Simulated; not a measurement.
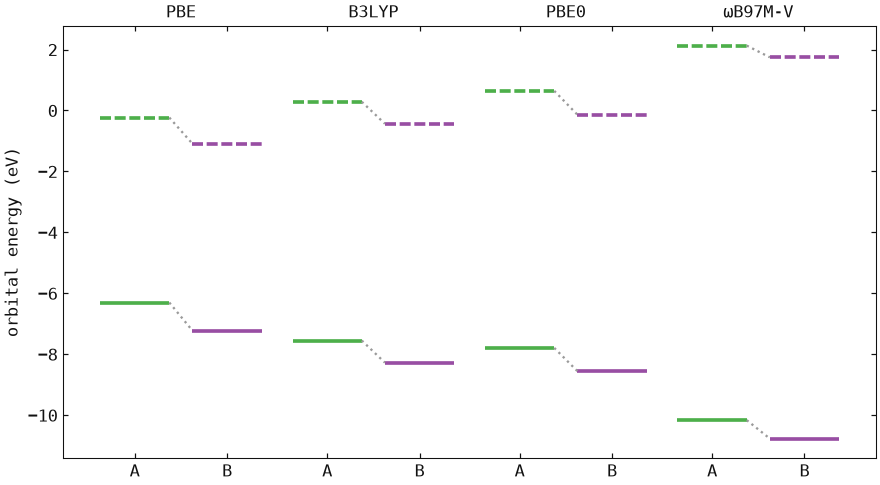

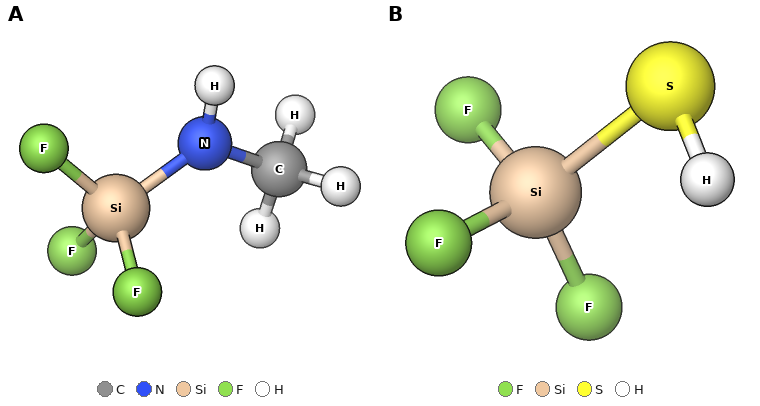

One change: A, CH₄F₃NSi (SMILES CN[Si](F)(F)F), becomes B, SiHSF₃ (SMILES F[Si](F)(F)S). CH₄N (bound through N) on Si is replaced by SH. HOMO (solid) and LUMO (dashed) computed in def2-TZVPP at PBE0-D4/def2-TZVP geometries, both minima by their frequencies, gas phase. Empty levels above zero depend strongly on the basis.

Q: What does the change do to HOMO and LUMO?

A: PBE: the HOMO falls by 0.92 eV, the LUMO falls by 0.86 eV, and the separation goes from 6.07 to 6.13 eV. B3LYP: the HOMO falls by 0.73 eV, the LUMO falls by 0.72 eV, and the separation goes from 7.84 to 7.84 eV. PBE0: the HOMO falls by 0.76 eV, the LUMO falls by 0.78 eV, and the separation goes from 8.44 to 8.42 eV. ωB97M-V: the HOMO falls by 0.61 eV, the LUMO falls by 0.38 eV, and the separation goes from 12.29 to 12.51 eV.

Q: Do the functionals agree on the effect?

A: They agree on the direction for both levels; the HOMO shift lies between −0.92 and −0.61 eV and the LUMO shift between −0.86 and −0.38 eV, while the separations themselves differ by up to 6.4 eV between functionals.
